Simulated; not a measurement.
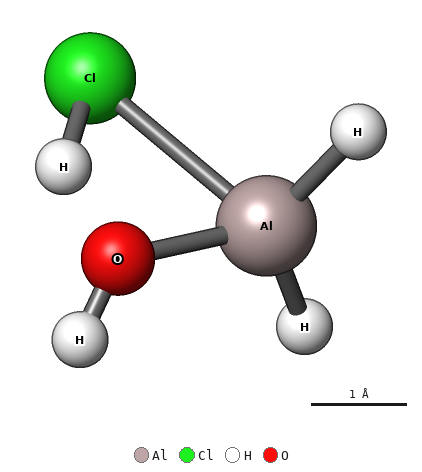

Fig. 1: The structure as given in the input (ball-and-stick view, seen at a tilt). Sticks mark near contacts. Bond lengths as drawn: Al–Cl 2.63 Å, Al–H 1.57 to 1.58 Å, Al–O 1.81 Å, Cl–H 1.42 Å and H–O 0.95 Å.

# Molecular dynamics, with input and output: AlH4ClO (part 1 of 4)

AlH4ClO, computed with RHF/cc-pVDZ.

It belongs to a series of runs on one base structure; here: dynamics from the highest image of the converged band.

Log:
```
Engine: dft, aarch64-unknown-linux-gnu
Functional definition: HF
  exchange = exact_x
  correlation = 0
764 factors; integrals over basis functions are off by at most 4.1e-4 eV
mean field evaluation 1: about -21186.1361 eV, gradient 3.1e1 eV
mean field evaluation 2: about -21186.1811 eV, gradient 3.1e1 eV
mean field evaluation 4: about -21188.2017 eV, gradient 2.3e0 eV
mean field evaluation 8: about -21188.2263 eV, gradient 8.0e-5 eV
mean field -21188.22630641 eV, -778.6529548650 hartree, gradient 2.3e-5 eV, S^2 0.000000; 0 other end points of the search recorded, 0 dependent functions left out
the calculation of the forces begins
reference -21188.22630641 eV, -778.6529548650 hartree; 21, 21 occupied and 49, 49 virtual orbitals, 764 factors
md step     0: t =     0.00 fs  T =   100.0 K  F+E_penalty+E_count = -21188.22630641 eV  E_kin = 0.064630 eV  conserved = -21188.16167641 eV  (33 SCF iters)
these checks for a lower state are left out or cut short: starts, cluster_reference, orbital_swaps, neighbouring_geometries, increment
764 factors; integrals over basis functions are off by at most 4.1e-4 eV
mean field evaluation 16: about -21188.2257 eV, gradient 3.4e-3 eV
mean field -21188.22568062 eV, -778.6529318676 hartree, gradient 3.5e-5 eV, S^2 0.000000; 0 other end points of the search recorded, 0 dependent functions left out
the calculation of the forces begins
reference -21188.22568062 eV, -778.6529318676 hartree; 21, 21 occupied and 49, 49 virtual orbitals, 764 factors
md step     1: t =     0.50 fs  T =    99.0 K  F+E_penalty+E_count = -21188.22568062 eV  E_kin = 0.064013 eV  conserved = -21188.16166787 eV  (32 SCF iters)
[... from here on the SCF iterations and repeated set-up lines of each step are left out, up to the last step ...]
md step     2: t =     1.00 fs  T =    96.4 K  F+E_penalty+E_count = -21188.22393572 eV  E_kin = 0.062288 eV  conserved = -21188.16164731 eV  (32 SCF iters)
md step     3: t =     1.50 fs  T =    92.5 K  F+E_penalty+E_count = -21188.22138914 eV  E_kin = 0.059767 eV  conserved = -21188.16162247 eV  (33 SCF iters)
md step     4: t =     2.00 fs  T =    87.9 K  F+E_penalty+E_count = -21188.21842746 eV  E_kin = 0.056826 eV  conserved = -21188.16160122 eV  (32 SCF iters)
md step     5: t =     2.50 fs  T =    83.2 K  F+E_penalty+E_count = -21188.21538459 eV  E_kin = 0.053797 eV  conserved = -21188.16158788 eV  (32 SCF iters)
md step     6: t =     3.00 fs  T =    78.7 K  F+E_penalty+E_count = -21188.21247341 eV  E_kin = 0.050892 eV  conserved = -21188.16158185 eV  (32 SCF iters)
md step     7: t =     3.50 fs  T =    74.6 K  F+E_penalty+E_count = -21188.20979482 eV  E_kin = 0.048216 eV  conserved = -21188.16157851 eV  (32 SCF iters)
md step     8: t =     4.00 fs  T =    70.9 K  F+E_penalty+E_count = -21188.20740881 eV  E_kin = 0.045837 eV  conserved = -21188.16157225 eV  (33 SCF iters)
md step     9: t =     4.50 fs  T =    67.9 K  F+E_penalty+E_count = -21188.20541986 eV  E_kin = 0.043860 eV  conserved = -21188.16156022 eV  (33 SCF iters)
md step    10: t =     5.00 fs  T =    65.7 K  F+E_penalty+E_count = -21188.20401945 eV  E_kin = 0.042475 eV  conserved = -21188.16154453 eV  (32 SCF iters)
md step    11: t =     5.50 fs  T =    64.9 K  F+E_penalty+E_count = -21188.20345175 eV  E_kin = 0.041920 eV  conserved = -21188.16153144 eV  (33 SCF iters)
md step    12: t =     6.00 fs  T =    65.6 K  F+E_penalty+E_count = -21188.20391718 eV  E_kin = 0.042390 eV  conserved = -21188.16152728 eV  (32 SCF iters)
md step    13: t =     6.50 fs  T =    68.0 K  F+E_penalty+E_count = -21188.20547550 eV  E_kin = 0.043942 eV  conserved = -21188.16153381 eV  (32 SCF iters)
md step    14: t =     7.00 fs  T =    71.9 K  F+E_penalty+E_count = -21188.20801947 eV  E_kin = 0.046473 eV  conserved = -21188.16154615 eV  (33 SCF iters)
md step    15: t =     7.50 fs  T =    77.0 K  F+E_penalty+E_count = -21188.21134949 eV  E_kin = 0.049795 eV  conserved = -21188.16155493 eV  (32 SCF iters)
md step    16: t =     8.00 fs  T =    83.2 K  F+E_penalty+E_count = -21188.21531696 eV  E_kin = 0.053766 eV  conserved = -21188.16155127 eV  (32 SCF iters)
md step    17: t =     8.50 fs  T =    90.4 K  F+E_penalty+E_count = -21188.21996220 eV  E_kin = 0.058432 eV  conserved = -21188.16153048 eV  (32 SCF iters)
md step    18: t =     9.00 fs  T =    99.2 K  F+E_penalty+E_count = -21188.22558634 eV  E_kin = 0.064092 eV  conserved = -21188.16149388 eV  (32 SCF iters)
md step    19: t =     9.50 fs  T =   110.3 K  F+E_penalty+E_count = -21188.23273772 eV  E_kin = 0.071292 eV  conserved = -21188.16144553 eV  (32 SCF iters)
md step    20: t =    10.00 fs  T =   125.0 K  F+E_penalty+E_count = -21188.24214929 eV  E_kin = 0.080760 eV  conserved = -21188.16138915 eV  (33 SCF iters)
md step    21: t =    10.50 fs  T =   144.4 K  F+E_penalty+E_count = -21188.25468062 eV  E_kin = 0.093354 eV  conserved = -21188.16132660 eV  (33 SCF iters)
md step    22: t =    11.00 fs  T =   170.3 K  F+E_penalty+E_count = -21188.27130227 eV  E_kin = 0.110046 eV  conserved = -21188.16125632 eV  (33 SCF iters)
md step    23: t =    11.50 fs  T =   204.2 K  F+E_penalty+E_count = -21188.29312638 eV  E_kin = 0.131947 eV  conserved = -21188.16117900 eV  (32 SCF iters)
md step    24: t =    12.00 fs  T =   248.0 K  F+E_penalty+E_count = -21188.32141479 eV  E_kin = 0.160308 eV  conserved = -21188.16110655 eV  (32 SCF iters)
md step    25: t =    12.50 fs  T =   303.8 K  F+E_penalty+E_count = -21188.35742824 eV  E_kin = 0.196352 eV  conserved = -21188.16107643 eV  (31 SCF iters)
md step    26: t =    13.00 fs  T =   372.5 K  F+E_penalty+E_count = -21188.40190837 eV  E_kin = 0.240739 eV  conserved = -21188.16116975 eV  (31 SCF iters)
md step    27: t =    13.50 fs  T =   452.5 K  F+E_penalty+E_count = -21188.45395260 eV  E_kin = 0.292432 eV  conserved = -21188.16152083 eV  (31 SCF iters)
md step    28: t =    14.00 fs  T =   536.7 K  F+E_penalty+E_count = -21188.50917965 eV  E_kin = 0.346887 eV  conserved = -21188.16229260 eV  (32 SCF iters)
md step    29: t =    14.50 fs  T =   609.8 K  F+E_penalty+E_count = -21188.55765530 eV  E_kin = 0.394103 eV  conserved = -21188.16355261 eV  (31 SCF iters)
md step    30: t =    15.00 fs  T =   647.6 K  F+E_penalty+E_count = -21188.58351206 eV  E_kin = 0.418523 eV  conserved = -21188.16498913 eV  (31 SCF iters)
md step    31: t =    15.50 fs  T =   626.2 K  F+E_penalty+E_count = -21188.57030924 eV  E_kin = 0.404704 eV  conserved = -21188.16560560 eV  (32 SCF iters)
md step    32: t =    16.00 fs  T =   543.9 K  F+E_penalty+E_count = -21188.51564223 eV  E_kin = 0.351544 eV  conserved = -21188.16409851 eV  (32 SCF iters)
md step    33: t =    16.50 fs  T =   444.3 K  F+E_penalty+E_count = -21188.44783239 eV  E_kin = 0.287151 eV  conserved = -21188.16068111 eV  (31 SCF iters)
md step    34: t =    17.00 fs  T =   403.5 K  F+E_penalty+E_count = -21188.41924106 eV  E_kin = 0.260804 eV  conserved = -21188.15843711 eV  (31 SCF iters)
md step    35: t =    17.50 fs  T =   467.2 K  F+E_penalty+E_count = -21188.46208517 eV  E_kin = 0.301959 eV  conserved = -21188.16012586 eV  (31 SCF iters)
md step    36: t =    18.00 fs  T =   599.9 K  F+E_penalty+E_count = -21188.55176122 eV  E_kin = 0.387743 eV  conserved = -21188.16401843 eV  (31 SCF iters)
md step    37: t =    18.50 fs  T =   717.6 K  F+E_penalty+E_count = -21188.63029083 eV  E_kin = 0.463810 eV  conserved = -21188.16648108 eV  (31 SCF iters)
md step    38: t =    19.00 fs  T =   759.7 K  F+E_penalty+E_count = -21188.65735439 eV  E_kin = 0.490976 eV  conserved = -21188.16637843 eV  (31 SCF iters)
md step    39: t =    19.50 fs  T =   719.4 K  F+E_penalty+E_count = -21188.62974746 eV  E_kin = 0.464950 eV  conserved = -21188.16479758 eV  (31 SCF iters)
md step    40: t =    20.00 fs  T =   627.0 K  F+E_penalty+E_count = -21188.56821210 eV  E_kin = 0.405228 eV  conserved = -21188.16298457 eV  (31 SCF iters)
md step    41: t =    20.50 fs  T =   522.5 K  F+E_penalty+E_count = -21188.49920214 eV  E_kin = 0.337661 eV  conserved = -21188.16154122 eV  (33 SCF iters)
md step    42: t =    21.00 fs  T =   439.9 K  F+E_penalty+E_count = -21188.44489064 eV  E_kin = 0.284299 eV  conserved = -21188.16059181 eV  (32 SCF iters)
md step    43: t =    21.50 fs  T =   402.7 K  F+E_penalty+E_count = -21188.42033961 eV  E_kin = 0.260248 eV  conserved = -21188.16009185 eV  (33 SCF iters)
md step    44: t =    22.00 fs  T =   423.3 K  F+E_penalty+E_count = -21188.43359882 eV  E_kin = 0.273591 eV  conserved = -21188.16000776 eV  (33 SCF iters)
md step    45: t =    22.50 fs  T =   503.7 K  F+E_penalty+E_count = -21188.48596334 eV  E_kin = 0.325574 eV  conserved = -21188.16038983 eV  (32 SCF iters)
md step    46: t =    23.00 fs  T =   634.1 K  F+E_penalty+E_count = -21188.57120808 eV  E_kin = 0.409826 eV  conserved = -21188.16138209 eV  (33 SCF iters)
md step    47: t =    23.50 fs  T =   790.0 K  F+E_penalty+E_count = -21188.67369848 eV  E_kin = 0.510549 eV  conserved = -21188.16314995 eV  (32 SCF iters)
md step    48: t =    24.00 fs  T =   930.0 K  F+E_penalty+E_count = -21188.76667084 eV  E_kin = 0.601043 eV  conserved = -21188.16562833 eV  (32 SCF iters)
md step    49: t =    24.50 fs  T =  1000.7 K  F+E_penalty+E_count = -21188.81471939 eV  E_kin = 0.646726 eV  conserved = -21188.16799354 eV  (32 SCF iters)
md step    50: t =    25.00 fs  T =   958.9 K  F+E_penalty+E_count = -21188.78797793 eV  E_kin = 0.619742 eV  conserved = -21188.16823553 eV  (31 SCF iters)
md step    51: t =    25.50 fs  T =   816.0 K  F+E_penalty+E_count = -21188.69181973 eV  E_kin = 0.527389 eV  conserved = -21188.16443033 eV  (32 SCF iters)
md step    52: t =    26.00 fs  T =   667.2 K  F+E_penalty+E_count = -21188.58985131 eV  E_kin = 0.431211 eV  conserved = -21188.15864073 eV  (32 SCF iters)
md step    53: t =    26.50 fs  T =   635.9 K  F+E_penalty+E_count = -21188.56819511 eV  E_kin = 0.410975 eV  conserved = -21188.15722004 eV  (33 SCF iters)
md step    54: t =    27.00 fs  T =   751.0 K  F+E_penalty+E_count = -21188.64727495 eV  E_kin = 0.485343 eV  conserved = -21188.16193180 eV  (32 SCF iters)
md step    55: t =    27.50 fs  T =   915.1 K  F+E_penalty+E_count = -21188.75843669 eV  E_kin = 0.591454 eV  conserved = -21188.16698299 eV  (31 SCF iters)
md step    56: t =    28.00 fs  T =  1012.0 K  F+E_penalty+E_count = -21188.82220194 eV  E_kin = 0.654045 eV  conserved = -21188.16815650 eV  (32 SCF iters)
md step    57: t =    28.50 fs  T =   999.2 K  F+E_penalty+E_count = -21188.81214807 eV  E_kin = 0.645811 eV  conserved = -21188.16633731 eV  (31 SCF iters)
md step    58: t =    29.00 fs  T =   905.0 K  F+E_penalty+E_count = -21188.74870750 eV  E_kin = 0.584916 eV  conserved = -21188.16379192 eV  (31 SCF iters)
md step    59: t =    29.50 fs  T =   782.5 K  F+E_penalty+E_count = -21188.66746322 eV  E_kin = 0.505701 eV  conserved = -21188.16176272 eV  (31 SCF iters)
md step    60: t =    30.00 fs  T =   678.4 K  F+E_penalty+E_count = -21188.59896854 eV  E_kin = 0.438464 eV  conserved = -21188.16050478 eV  (32 SCF iters)
md step    61: t =    30.50 fs  T =   623.8 K  F+E_penalty+E_count = -21188.56305263 eV  E_kin = 0.403164 eV  conserved = -21188.15988896 eV  (32 SCF iters)
md step    62: t =    31.00 fs  T =   634.2 K  F+E_penalty+E_count = -21188.56967755 eV  E_kin = 0.409891 eV  conserved = -21188.15978657 eV  (32 SCF iters)
md step    63: t =    31.50 fs  T =   712.1 K  F+E_penalty+E_count = -21188.62044516 eV  E_kin = 0.460224 eV  conserved = -21188.16022143 eV  (32 SCF iters)
md step    64: t =    32.00 fs  T =   846.1 K  F+E_penalty+E_count = -21188.70823551 eV  E_kin = 0.546856 eV  conserved = -21188.16137955 eV  (32 SCF iters)
md step    65: t =    32.50 fs  T =  1007.8 K  F+E_penalty+E_count = -21188.81483012 eV  E_kin = 0.651358 eV  conserved = -21188.16347218 eV  (32 SCF iters)
md step    66: t =    33.00 fs  T =  1148.9 K  F+E_penalty+E_count = -21188.90884783 eV  E_kin = 0.742516 eV  conserved = -21188.16633170 eV  (32 SCF iters)
md step    67: t =    33.50 fs  T =  1209.4 K  F+E_penalty+E_count = -21188.95033067 eV  E_kin = 0.781651 eV  conserved = -21188.16867982 eV  (31 SCF iters)
md step    68: t =    34.00 fs  T =  1151.3 K  F+E_penalty+E_count = -21188.91193684 eV  E_kin = 0.744071 eV  conserved = -21188.16786588 eV  (31 SCF iters)
md step    69: t =    34.50 fs  T =  1012.0 K  F+E_penalty+E_count = -21188.81650385 eV  E_kin = 0.654053 eV  conserved = -21188.16245088 eV  (31 SCF iters)
md step    70: t =    35.00 fs  T =   917.7 K  F+E_penalty+E_count = -21188.75007678 eV  E_kin = 0.593080 eV  conserved = -21188.15699635 eV  (32 SCF iters)
md step    71: t =    35.50 fs  T =   980.2 K  F+E_penalty+E_count = -21188.79196519 eV  E_kin = 0.633488 eV  conserved = -21188.15847708 eV  (33 SCF iters)
md step    72: t =    36.00 fs  T =  1169.8 K  F+E_penalty+E_count = -21188.92098918 eV  E_kin = 0.756053 eV  conserved = -21188.16493577 eV  (31 SCF iters)
md step    73: t =    36.50 fs  T =  1349.9 K  F+E_penalty+E_count = -21189.04134292 eV  E_kin = 0.872418 eV  conserved = -21188.16892536 eV  (31 SCF iters)
md step    74: t =    37.00 fs  T =  1419.5 K  F+E_penalty+E_count = -21189.08574202 eV  E_kin = 0.917414 eV  conserved = -21188.16832837 eV  (31 SCF iters)
md step    75: t =    37.50 fs  T =  1373.8 K  F+E_penalty+E_count = -21189.05346296 eV  E_kin = 0.887902 eV  conserved = -21188.16556098 eV  (32 SCF iters)
md step    76: t =    38.00 fs  T =  1265.7 K  F+E_penalty+E_count = -21188.98083136 eV  E_kin = 0.817996 eV  conserved = -21188.16283512 eV  (32 SCF iters)
md step    77: t =    38.50 fs  T =  1155.8 K  F+E_penalty+E_count = -21188.90790830 eV  E_kin = 0.746987 eV  conserved = -21188.16092088 eV  (33 SCF iters)
md step    78: t =    39.00 fs  T =  1090.2 K  F+E_penalty+E_count = -21188.86442971 eV  E_kin = 0.704595 eV  conserved = -21188.15983517 eV  (33 SCF iters)
md step    79: t =    39.50 fs  T =  1095.9 K  F+E_penalty+E_count = -21188.86774241 eV  E_kin = 0.708257 eV  conserved = -21188.15948514 eV  (32 SCF iters)
md step    80: t =    40.00 fs  T =  1181.3 K  F+E_penalty+E_count = -21188.92339480 eV  E_kin = 0.763486 eV  conserved = -21188.15990849 eV  (33 SCF iters)
md step    81: t =    40.50 fs  T =  1335.5 K  F+E_penalty+E_count = -21189.02440981 eV  E_kin = 0.863135 eV  conserved = -21188.16127470 eV  (32 SCF iters)
md step    82: t =    41.00 fs  T =  1524.7 K  F+E_penalty+E_count = -21189.14914818 eV  E_kin = 0.985431 eV  conserved = -21188.16371697 eV  (32 SCF iters)
md step    83: t =    41.50 fs  T =  1692.2 K  F+E_penalty+E_count = -21189.26056397 eV  E_kin = 1.093668 eV  conserved = -21188.16689553 eV  (32 SCF iters)
md step    84: t =    42.00 fs  T =  1770.7 K  F+E_penalty+E_count = -21189.31365857 eV  E_kin = 1.144396 eV  conserved = -21188.16926213 eV  (31 SCF iters)
md step    85: t =    42.50 fs  T =  1721.9 K  F+E_penalty+E_count = -21189.28086651 eV  E_kin = 1.112891 eV  conserved = -21188.16797595 eV  (31 SCF iters)
md step    86: t =    43.00 fs  T =  1593.7 K  F+E_penalty+E_count = -21189.19198168 eV  E_kin = 1.030018 eV  conserved = -21188.16196374 eV  (31 SCF iters)
md step    87: t =    43.50 fs  T =  1523.4 K  F+E_penalty+E_count = -21189.14122273 eV  E_kin = 0.984563 eV  conserved = -21188.15665998 eV  (32 SCF iters)
md step    88: t =    44.00 fs  T =  1619.2 K  F+E_penalty+E_count = -21189.20545066 eV  E_kin = 1.046509 eV  conserved = -21188.15894190 eV  (32 SCF iters)
md step    89: t =    44.50 fs  T =  1835.3 K  F+E_penalty+E_count = -21189.35192107 eV  E_kin = 1.186185 eV  conserved = -21188.16573654 eV  (31 SCF iters)
md step    90: t =    45.00 fs  T =  2026.0 K  F+E_penalty+E_count = -21189.47882488 eV  E_kin = 1.309374 eV  conserved = -21188.16945051 eV  (31 SCF iters)
md step    91: t =    45.50 fs  T =  2093.7 K  F+E_penalty+E_count = -21189.52169978 eV  E_kin = 1.353149 eV  conserved = -21188.16855091 eV  (31 SCF iters)
md step    92: t =    46.00 fs  T =  2039.8 K  F+E_penalty+E_count = -21189.48403715 eV  E_kin = 1.318348 eV  conserved = -21188.16568882 eV  (31 SCF iters)
md step    93: t =    46.50 fs  T =  1919.9 K  F+E_penalty+E_count = -21189.40381035 eV  E_kin = 1.240814 eV  conserved = -21188.16299664 eV  (31 SCF iters)
md step    94: t =    47.00 fs  T =  1794.3 K  F+E_penalty+E_count = -21189.32081522 eV  E_kin = 1.159668 eV  conserved = -21188.16114741 eV  (32 SCF iters)
md step    95: t =    47.50 fs  T =  1707.9 K  F+E_penalty+E_count = -21189.26394301 eV  E_kin = 1.103819 eV  conserved = -21188.16012398 eV  (32 SCF iters)
md step    96: t =    48.00 fs  T =  1686.2 K  F+E_penalty+E_count = -21189.24965851 eV  E_kin = 1.089821 eV  conserved = -21188.15983788 eV  (32 SCF iters)
md step    97: t =    48.50 fs  T =  1736.4 K  F+E_penalty+E_count = -21189.28256097 eV  E_kin = 1.122219 eV  conserved = -21188.16034238 eV  (32 SCF iters)
md step    98: t =    49.00 fs  T =  1845.4 K  F+E_penalty+E_count = -21189.35447002 eV  E_kin = 1.192656 eV  conserved = -21188.16181446 eV  (32 SCF iters)
md step    99: t =    49.50 fs  T =  1977.3 K  F+E_penalty+E_count = -21189.44227811 eV  E_kin = 1.277927 eV  conserved = -21188.16435077 eV  (30 SCF iters)
md step   100: t =    50.00 fs  T =  2074.1 K  F+E_penalty+E_count = -21189.50793541 eV  E_kin = 1.340474 eV  conserved = -21188.16746164 eV  (31 SCF iters)
md step   101: t =    50.50 fs  T =  2071.7 K  F+E_penalty+E_count = -21189.50825331 eV  E_kin = 1.338921 eV  conserved = -21188.16933197 eV  (31 SCF iters)
md step   102: t =    51.00 fs  T =  1944.3 K  F+E_penalty+E_count = -21189.42372293 eV  E_kin = 1.256586 eV  conserved = -21188.16713680 eV  (31 SCF iters)
md step   103: t =    51.50 fs  T =  1757.5 K  F+E_penalty+E_count = -21189.29667929 eV  E_kin = 1.135859 eV  conserved = -21188.16082002 eV  (30 SCF iters)
md step   104: t =    52.00 fs  T =  1650.6 K  F+E_penalty+E_count = -21189.22355231 eV  E_kin = 1.066757 eV  conserved = -21188.15679556 eV  (32 SCF iters)
md step   105: t =    52.50 fs  T =  1705.0 K  F+E_penalty+E_count = -21189.26226581 eV  E_kin = 1.101917 eV  conserved = -21188.16034892 eV  (31 SCF iters)
md step   106: t =    53.00 fs  T =  1849.9 K  F+E_penalty+E_count = -21189.36223187 eV  E_kin = 1.195566 eV  conserved = -21188.16666555 eV  (31 SCF iters)
md step   107: t =    53.50 fs  T =  1947.4 K  F+E_penalty+E_count = -21189.42790411 eV  E_kin = 1.258599 eV  conserved = -21188.16930514 eV  (30 SCF iters)
md step   108: t =    54.00 fs  T =  1923.3 K  F+E_penalty+E_count = -21189.41110109 eV  E_kin = 1.243028 eV  conserved = -21188.16807304 eV  (31 SCF iters)
md step   109: t =    54.50 fs  T =  1789.8 K  F+E_penalty+E_count = -21189.32221330 eV  E_kin = 1.156728 eV  conserved = -21188.16548503 eV  (30 SCF iters)
md step   110: t =    55.00 fs  T =  1599.4 K  F+E_penalty+E_count = -21189.19678114 eV  E_kin = 1.033697 eV  conserved = -21188.16308400 eV  (31 SCF iters)
md step   111: t =    55.50 fs  T =  1407.4 K  F+E_penalty+E_count = -21189.07090509 eV  E_kin = 0.909614 eV  conserved = -21188.16129079 eV  (32 SCF iters)
md step   112: t =    56.00 fs  T =  1257.1 K  F+E_penalty+E_count = -21188.97266502 eV  E_kin = 0.812495 eV  conserved = -21188.16016972 eV  (32 SCF iters)
md step   113: t =    56.50 fs  T =  1176.0 K  F+E_penalty+E_count = -21188.91983292 eV  E_kin = 0.760023 eV  conserved = -21188.15980943 eV  (32 SCF iters)
```

Run time: the run behind this (7 atoms in its input) took 3.7 min of wall time on one thread of Arm Neoverse V1, with a peak memory of 0.12 GiB. Command: `dft run input.yaml --threads 1 --pin off --max-ram 2048MiB --backend cpu --events-out ev --progress --plain --runs-dir out`. The host was shared with other jobs. The program was a development build.
